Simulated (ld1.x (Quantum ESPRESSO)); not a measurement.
# A PAW potential for iridium, from input to tests, part 2 of 2

Aim: build the potential from the settings below, then test how well it stands in for the atom: other configurations, scattering, ghost states and the plane-wave cutoff that it needs.

ld1.x (Quantum ESPRESSO) 7.5; PBEsol, scalar-relativistic. The steps go on from the part before.

## 3. Configuration tests

File Ir.test.in:

```
 &input
   title='Ir', zed=77., rel=1, dft='PBESOL', iswitch=2,
   config='[Xe] 4f14 5d7 6s1.5 6p0'
 /
 &test
   file_pseudo='Ir.UPF', nconf=8,
   configts(1)='5d7 6s1.5 6p0',
   configts(2)='5d7 6s2 6p0',
   configts(3)='5d7 6s1 6p0',
   configts(4)='5d7 6s0 6p0',
   configts(5)='5d7 6s0 6p1',
   configts(6)='5d7 6s0 6p2',
   configts(7)='5d6 6s2 6p1',
   configts(8)='5d6 6s0 6p0'
 /
```

Started as:

```
$ ld1.x < Ir.test.in > Ir.test.out
```

Ir.test.out, the pseudopotential blocks:

```text
     ---------------------- Testing the pseudopotential ----------------------

     Ir
     scalar relativistic calculation

     atomic number is 77.00   valence charge is  9.00
     dft =SLA  PW   PSX  PSC   lsd =0 sic =0 latt =0  beta=0.20 tr2=1.0E-14
     mesh =1277 r(mesh) = 100.10249 xmin = -7.00 dx = 0.01250

     n l     nl             e AE (Ry)        e PS (Ry)    De AE-PS (Ry)
     3 2     5D   1( 7.00)       -0.81901       -0.81902        0.00000
     1 0     6S   1( 1.50)       -0.72768       -0.72769        0.00000
     2 1     6P   1( 0.00)       -0.29659       -0.29659        0.00000

     eps = 5.9E-15  iter =  3

     Etot =  -35644.711793 Ry,  -17822.355896 Ha, -484971.010109 eV
     Etotps =  -710.474863 Ry,    -355.237431 Ha,   -9666.502953 eV

     Ekin =     104.107975 Ry,      52.053987 Ha,    1416.461157 eV
     Encl =    -167.880102 Ry,     -83.940051 Ha,   -2284.125148 eV
     Ehrt =      35.086464 Ry,      17.543232 Ha,     477.375660 eV
     Ecxc =    -681.789199 Ry,    -340.894600 Ha,   -9276.214621 eV
     (Ecc =     -25.192265 Ry,     -12.596133 Ha,    -342.758233 eV)

     ---------------------- End of pseudopotential test ----------------------

     ---------------------- Testing the pseudopotential ----------------------

     Ir
     scalar relativistic calculation

     atomic number is 77.00   valence charge is  9.00
     dft =SLA  PW   PSX  PSC   lsd =0 sic =0 latt =0  beta=0.20 tr2=1.0E-14
     mesh =1277 r(mesh) = 100.10249 xmin = -7.00 dx = 0.01250

     n l     nl             e AE (Ry)        e PS (Ry)    De AE-PS (Ry)
     3 2     5D   1( 7.00)       -0.52741       -0.52751        0.00011
     1 0     6S   1( 2.00)       -0.46853       -0.46846       -0.00007
     2 1     6P   1( 0.00)       -0.08638       -0.08635       -0.00004

     eps = 1.2E-16  iter = 10

     Etot =  -35645.010091 Ry,  -17822.505046 Ha, -484975.068666 eV
     Etotps =  -710.773259 Ry,    -355.386629 Ha,   -9670.562840 eV
     dEtot_ae =      -0.298298 Ry
     dEtot_ps =      -0.298396 Ry,   Delta E=       0.000098 Ry

     Ekin =     104.321300 Ry,      52.160650 Ha,    1419.363592 eV
     Encl =    -170.756267 Ry,     -85.378134 Ha,   -2323.257368 eV
     Ehrt =      37.654341 Ry,      18.827171 Ha,     512.313413 eV
     Ecxc =    -681.992633 Ry,    -340.996317 Ha,   -9278.982477 eV
     (Ecc =     -25.192265 Ry,     -12.596133 Ha,    -342.758233 eV)

     ---------------------- End of pseudopotential test ----------------------

     ---------------------- Testing the pseudopotential ----------------------

     Ir
     scalar relativistic calculation

     atomic number is 77.00   valence charge is  9.00
     dft =SLA  PW   PSX  PSC   lsd =0 sic =0 latt =0  beta=0.20 tr2=1.0E-14
     mesh =1277 r(mesh) = 100.10249 xmin = -7.00 dx = 0.01250

     n l     nl             e AE (Ry)        e PS (Ry)    De AE-PS (Ry)
     3 2     5D   1( 7.00)       -1.12932       -1.12937        0.00005
     1 0     6S   1( 1.00)       -1.00062       -1.00072        0.00010
     2 1     6P   1( 0.00)       -0.52641       -0.52646        0.00005

     eps = 3.5E-15  iter =  9

     Etot =  -35644.280376 Ry,  -17822.140188 Ha, -484965.140391 eV
     Etotps =  -710.043276 Ry,    -355.021638 Ha,   -9660.630917 eV
     dEtot_ae =       0.431416 Ry
     dEtot_ps =       0.431587 Ry,   Delta E=      -0.000170 Ry

     Ekin =     103.689648 Ry,      51.844824 Ha,    1410.769526 eV
     Encl =    -164.658375 Ry,     -82.329187 Ha,   -2240.291320 eV
     Ehrt =      32.495502 Ry,      16.247751 Ha,     442.123823 eV
     Ecxc =    -681.570050 Ry,    -340.785025 Ha,   -9273.232945 eV
     (Ecc =     -25.192265 Ry,     -12.596133 Ha,    -342.758233 eV)

     ---------------------- End of pseudopotential test ----------------------

     ---------------------- Testing the pseudopotential ----------------------

     Ir
     scalar relativistic calculation

     atomic number is 77.00   valence charge is  9.00
     dft =SLA  PW   PSX  PSC   lsd =0 sic =0 latt =0  beta=0.20 tr2=1.0E-14
     mesh =1277 r(mesh) = 100.10249 xmin = -7.00 dx = 0.01250

     n l     nl             e AE (Ry)        e PS (Ry)    De AE-PS (Ry)
     3 2     5D   1( 7.00)       -1.79637       -1.79739        0.00102
     1 0     6S   1( 0.00)       -1.57837       -1.57900        0.00063
     2 1     6P   1( 0.00)       -1.02518       -1.02556        0.00038

     eps = 9.8E-16  iter =  7

     Etot =  -35642.994466 Ry,  -17821.497233 Ha, -484947.644695 eV
     Etotps =  -708.756620 Ry,    -354.378310 Ha,   -9643.125075 eV
     dEtot_ae =       1.717326 Ry
     dEtot_ps =       1.718242 Ry,   Delta E=      -0.000916 Ry

     Ekin =     102.155826 Ry,      51.077913 Ha,    1389.900816 eV
     Encl =    -157.189755 Ry,     -78.594878 Ha,   -2138.675570 eV
     Ehrt =      27.376904 Ry,      13.688452 Ha,     372.481756 eV
     Ecxc =    -681.099595 Ry,    -340.549798 Ha,   -9266.832077 eV
     (Ecc =     -25.192265 Ry,     -12.596133 Ha,    -342.758233 eV)

     ---------------------- End of pseudopotential test ----------------------

     ---------------------- Testing the pseudopotential ----------------------

     Ir
     scalar relativistic calculation

     atomic number is 77.00   valence charge is  9.00
     dft =SLA  PW   PSX  PSC   lsd =0 sic =0 latt =0  beta=0.20 tr2=1.0E-14
     mesh =1277 r(mesh) = 100.10249 xmin = -7.00 dx = 0.01250

     n l     nl             e AE (Ry)        e PS (Ry)    De AE-PS (Ry)
     3 2     5D   1( 7.00)       -1.23997       -1.24062        0.00065
     1 0     6S   1( 0.00)       -1.07966       -1.07989        0.00024
     2 1     6P   1( 1.00)       -0.59095       -0.59105        0.00009

     eps = 1.1E-15  iter =  9

     Etot =  -35643.798999 Ry,  -17821.899499 Ha, -484958.590918 eV
     Etotps =  -709.561711 Ry,    -354.780856 Ha,   -9654.078897 eV
     dEtot_ae =       0.912794 Ry
     dEtot_ps =       0.913151 Ry,   Delta E=      -0.000358 Ry

     Ekin =     102.963229 Ry,      51.481615 Ha,    1400.886102 eV
     Encl =    -162.705787 Ry,     -81.352893 Ha,   -2213.725004 eV
     Ehrt =      31.595786 Ry,      15.797893 Ha,     429.882570 eV
     Ecxc =    -681.414940 Ry,    -340.707470 Ha,   -9271.122564 eV
     (Ecc =     -25.192265 Ry,     -12.596133 Ha,    -342.758233 eV)

     ---------------------- End of pseudopotential test ----------------------

     ---------------------- Testing the pseudopotential ----------------------

     Ir
     scalar relativistic calculation

     atomic number is 77.00   valence charge is  9.00
     dft =SLA  PW   PSX  PSC   lsd =0 sic =0 latt =0  beta=0.20 tr2=1.0E-14
     mesh =1277 r(mesh) = 100.10249 xmin = -7.00 dx = 0.01250

     n l     nl             e AE (Ry)        e PS (Ry)    De AE-PS (Ry)
     3 2     5D   1( 7.00)       -0.76970       -0.77051        0.00081
     1 0     6S   1( 0.00)       -0.64163       -0.64172        0.00009
     2 1     6P   1( 2.00)       -0.20910       -0.20908       -0.00002

     eps = 7.4E-16  iter = 12

     Etot =  -35644.193209 Ry,  -17822.096604 Ha, -484963.954415 eV
     Etotps =  -709.956094 Ry,    -354.978047 Ha,   -9659.444751 eV
     dEtot_ae =       0.518584 Ry
     dEtot_ps =       0.518768 Ry,   Delta E=      -0.000184 Ry

     Ekin =     103.215859 Ry,      51.607929 Ha,    1404.323297 eV
     Encl =    -167.027075 Ry,     -83.513537 Ha,   -2272.519121 eV
     Ehrt =      35.554274 Ry,      17.777137 Ha,     483.740547 eV
     Ecxc =    -681.699153 Ry,    -340.849576 Ha,   -9274.989473 eV
     (Ecc =     -25.192265 Ry,     -12.596133 Ha,    -342.758233 eV)

     ---------------------- End of pseudopotential test ----------------------

     ---------------------- Testing the pseudopotential ----------------------

     Ir
     scalar relativistic calculation

     atomic number is 77.00   valence charge is  9.00
     dft =SLA  PW   PSX  PSC   lsd =0 sic =0 latt =0  beta=0.20 tr2=1.0E-14
     mesh =1277 r(mesh) = 100.10249 xmin = -7.00 dx = 0.01250

     n l     nl             e AE (Ry)        e PS (Ry)    De AE-PS (Ry)
     3 2     5D   1( 6.00)       -0.79558       -0.80161        0.00602  !
     1 0     6S   1( 2.00)       -0.62097       -0.62121        0.00023
     2 1     6P   1( 1.00)       -0.17662       -0.17630       -0.00033

     eps = 3.6E-15  iter = 12

     Etot =  -35644.480581 Ry,  -17822.240291 Ha, -484967.864315 eV
     Etotps =  -710.240951 Ry,    -355.120476 Ha,   -9663.320423 eV
     dEtot_ae =       0.231212 Ry
     dEtot_ps =       0.233912 Ry,   Delta E=      -0.002700 Ry

     Ekin =     101.904042 Ry,      50.952021 Ha,    1386.475118 eV
     Encl =    -166.157234 Ry,     -83.078617 Ha,   -2260.684333 eV
     Ehrt =      35.457383 Ry,      17.728691 Ha,     482.422270 eV
     Ecxc =    -681.445142 Ry,    -340.722571 Ha,   -9271.533479 eV
     (Ecc =     -25.192265 Ry,     -12.596133 Ha,    -342.758233 eV)

     ---------------------- End of pseudopotential test ----------------------

     ---------------------- Testing the pseudopotential ----------------------

     Ir
     scalar relativistic calculation

     atomic number is 77.00   valence charge is  9.00
     dft =SLA  PW   PSX  PSC   lsd =0 sic =0 latt =0  beta=0.20 tr2=1.0E-14
     mesh =1277 r(mesh) = 100.10249 xmin = -7.00 dx = 0.01250

     n l     nl             e AE (Ry)        e PS (Ry)    De AE-PS (Ry)
     3 2     5D   1( 6.00)       -2.71335       -2.72847        0.01513  !
     1 0     6S   1( 0.00)       -2.30629       -2.31137        0.00508  !
     2 1     6P   1( 0.00)       -1.65218       -1.65582        0.00364

     eps = 2.2E-15  iter =  6

     Etot =  -35640.747362 Ry,  -17820.373681 Ha, -484917.071282 eV
     Etotps =  -706.501938 Ry,    -353.250969 Ha,   -9612.448563 eV
     dEtot_ae =       3.964431 Ry
     dEtot_ps =       3.972924 Ry,   Delta E=      -0.008494 Ry

     Ekin =      96.729015 Ry,      48.364507 Ha,    1316.065288 eV
     Encl =    -144.363495 Ry,     -72.181748 Ha,   -1964.165417 eV
     Ehrt =      21.143034 Ry,      10.571517 Ha,     287.665629 eV
     Ecxc =    -680.010491 Ry,    -340.005246 Ha,   -9252.014062 eV
     (Ecc =     -25.192265 Ry,     -12.596133 Ha,    -342.758233 eV)

     ---------------------- End of pseudopotential test ----------------------
```

Energies count from the reference configuration 5d7 6s1.5 6p0; the error is all-electron less pseudo.

```tsv
valence configuration	charge	ΔE all-electron (eV)	error AE − PS (meV)
5d7 6s2 6p0	0	-4.059	+1.3
5d7 6s1 6p0	+1	5.870	-2.3
5d7 6s0 6p0	+2	23.365	-12
5d7 6s0 6p1	+1	12.419	-4.9
5d7 6s0 6p2	0	7.056	-2.5
5d6 6s2 6p1	0	3.146	-37
5d6 6s0 6p0	+3	53.939	-116
```

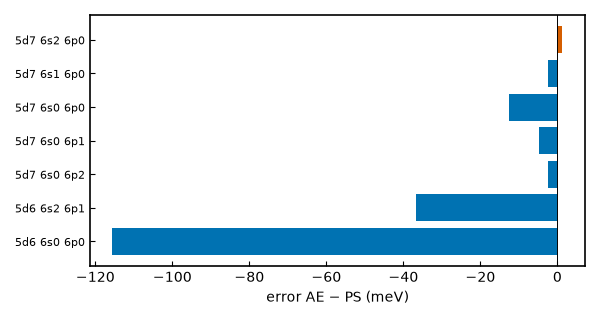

Error of the potential in each test configuration.

## 4. Logarithmic derivatives

Taken from the files of the generation run. The phase is arctan(r·u′/u) with u = r·R, unwrapped, with energies in Ry. A pole is an energy at which the radial function vanishes at the test radius. The pseudo phase is shifted by a multiple of π to meet the all-electron one at the reference energy. Levels narrower than the energy grid can be missing from the poles. The last column is the largest difference on the grid between −1 and +1 Ry.

| channel | radius (bohr) | reference (Ry) | poles AE | poles PS | window around the reference with phases within 0.05 rad (Ry) | largest difference near zero (rad) |
| --- | --- | --- | --- | --- | --- | --- |
| s | 3.40 | -0.73 | -0.12, 4.70 | -0.12, 4.11 | below 1.8 | 0.001 |
| p | 3.40 | -0.30 | 0.92 | -2.77, 0.92 | -2.8 to 3.1 | 0.000 |
| d | 3.40 | -0.82 | -0.72, 2.75 | -0.72, 2.73 | below 4.6 | 0.004 |

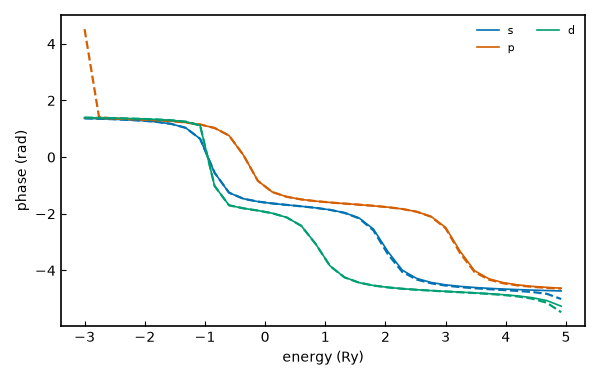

All-electron (solid) and pseudo (dashed) phases against energy.

## 5. Cutoff and ghost test in a Bessel basis

A separate test, outside the generator: the pseudo-atom's Hamiltonian at the reference potential is diagonalised in spherical Bessel functions j_l(qr) that vanish at 20 bohr, with q² up to the cutoff.

All-electron valence levels (Ry): 6s -0.7277, 6p -0.2966, 5d -0.8190. The lowest levels of each channel (Ry) by cutoff; the last column sums, over occupied levels, occupation times the distance from the level at 400 Ry. A positive value at high cutoff is not a bound level.

```tsv
cutoff (Ry)	s #1	s #2	p #1	p #2	d #1	f #1	Σ f·Δε (mRy)
8	-4.9323	-0.7267	-0.2966	-0.0412	-0.3340	0.0355	3396.7
12	-7.0335	-0.7273	-0.2966	-0.0412	-0.6102	0.0355	1462.3
15	-7.7557	-0.7275	-0.2966	-0.0412	-0.7159	0.0355	722.5
21	-9.0005	-0.7277	-1.0775	-0.2966	-0.8130	0.0355	42.2
25	-9.2978	-0.7277	-1.8444	-0.2966	-0.8178	0.0355	8.8
35	-9.6848	-0.7277	-2.5601	-0.2966	-0.8186	0.0355	2.8
40	-9.7337	-0.7277	-2.6550	-0.2966	-0.8189	0.0355	1.0
50	-9.7612	-0.7277	-2.7526	-0.2966	-0.8190	0.0355	0.4
400	-9.7712	-0.7277	-2.7807	-0.2966	-0.8190	0.0355	0.0
```

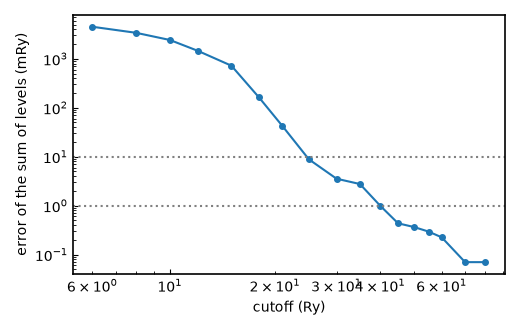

Occupation-weighted error of the valence levels against the cutoff; the dotted lines mark 10 and 1 mRy.

The sum stays within 10 mRy from 25 Ry and within 1 mRy from 40 Ry. The sum leaves out empty levels, which can need more. Ghost test: ghost states, bound below the all-electron valence or empty levels of the same l: s at -132.9 eV, p at -37.8 eV.

## 6. Outcome

What follows sums up all 2 parts.

| quantity | value |
| --- | --- |
| cutoffs for 10 and 1 mRy, occupied levels | 25 Ry and 40 Ry |
| bound ghosts | s at -132.94 eV, p at -37.83 eV |
| largest test error (AE − PS) | -116 meV, for 5d6 6s0 6p0 |
| largest phase difference near zero energy, channels read | 0.004 rad |
| lowest eigenvalue of the overlap (Bessel basis) | 0.384 (p) |
| density cutoff estimated by the generator | 121 Ry |

**Reading.** It has a bound ghost (s, p), a state that the atom doesn't have, and that rules the file out. The worst unpolarised test, 5d6 6s0 6p0, is off by 116 meV on 53.9 eV; by total energies transferability rates as fair for so large an energy. That test lies far up in energy; among those under 40 eV, nearer to bonding, the largest error is 37 meV. It counts as soft on the atom at that tolerance, with 25 Ry needed at the looser tolerance. The slowest occupied level is 5d: taken alone it needs 30 Ry to come within 1 mRy, against 8 Ry for 6s. Near zero energy the phases of the channels with partial waves agree within 0.004 rad. The pseudo curves have a pole with no partner nearby in the atom's: p at -2.77 Ry.

The run behind this took 1.9 s of wall time on one thread of Arm Neoverse V2. The machine was shared with other jobs.
